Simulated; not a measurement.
## Nb2COF MXene bilayer, AB: dipole of the cell against applied field, fitted and tested on a withheld row

System: Nb2COF MXene bilayer, AB, 2 F, 4 Nb, 2 C and 2 O in the cell. Cell as run: a = 3.119, b = 3.119, c = 30.592 Å, angles 90.0, 90.0, 120.0°, 10 atoms. From the study “Nb2COF MXene bilayer (AB) in a perpendicular field”.

Method: plane-wave DFT, PBE-D3(BJ), built-in PAW; response to a field along the normal, atoms held. The program's warnings: xc potential rough in thin density. There is no gap over 0.03 eV, with or without the field. The first relaxation ran with spin and lost its moment, and the later runs have none; other magnetic states were not tried. Spin-orbit coupling is left out.

Results; the value marked ? is withheld:

```csv
applied field (V/Å),dipole of the cell (e·Å)
-0.25,-0.2066
-0.03,-0.0710
0,-0.0526
0.03,-0.0341
0.15,?
0.25,0.1015
```

What dipole of the cell should the row at applied field = 0.15 V/Å hold? Fit a suitable law to the other rows.

**Law.** In a weak field the induced dipole is proportional to the field, so the points should lie on a straight line whose intercept is the permanent dipole. In symbols, p = c0 + c1 F, with dipole of the cell in e·Å.

**Fit.** Least squares on 5 rows: the means are 0 for F and -0.05256 for the value; the sums about the means are Sxx = 0.1268 and Sxy = 0.078132. So c1 = Sxy/Sxx = 0.616183 and c0 = -0.05256 − c1 × 0 = -0.05256.

| applied field (V/Å) | computed | fit | computed − fit |
| --- | --- | --- | --- |
| -0.25 | -0.2066 | -0.20661 | 0.00001 |
| -0.03 | -0.0710 | -0.07105 | 0.00005 |
| 0 | -0.0526 | -0.05256 | -0.00004 |
| 0.03 | -0.0341 | -0.03407 | -0.00003 |
| 0.25 | 0.1015 | 0.10149 | 0.00001 |

The slope, 0.616 e Å²/V, is the response of the cell; times 14.40 eV Å it is a polarisability volume α of 8.87 Å³. Over the cell's area of 8.427 Å², 4πα/A = 13.2 Å, which in a slab model is d (1 − 1/ε).

**Prediction.** At applied field = 0.15 V/Å the law predicts 0.03987 e·Å. The computed value is 0.0399 e·Å, within one unit of its last digit of the prediction. The row lies between fitted rows, so this is an interpolation. The miss is of the size of the rounding of the printed values.

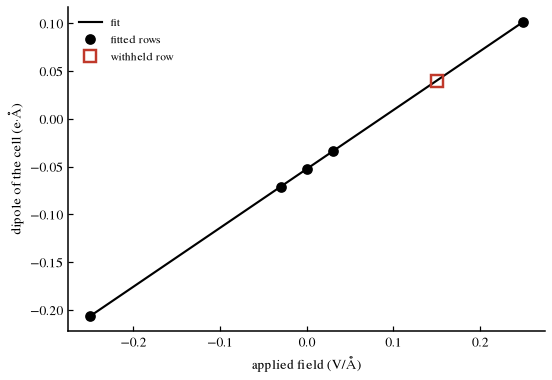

The rows, the fitted law and the withheld row.

Measured cost of this study's runs, whether or not they are used above (PBE-D3(BJ), Nb2COF, 10 atoms, k-mesh 18×18×1, cutoff 420 eV), all on 4 threads of Intel Xeon 6975P-C (Granite Rapids), shared host:

| run | runs | wall time |
| --- | --- | --- |
| SCF, bands and DOS | 2 | 35 to 38 s each |
| SCF and bands | 4 | 20 to 21 s each |

[Logs are printed without paths, hosts, clocks, repeated set-up lines and the standing remarks that a program may print on its own settings, such as how far it seeks lower states.]

[Hosts, paths, dates, database ids (printed as entryN), source tags and the programs' standing remarks are cut or masked in the printed files.]

[Maps of the electrostatic potential energy from the program leave out the sawtooth potential of an applied field or a dipole correction, so their vacuum need not be flat; planar profiles and work functions include it.]
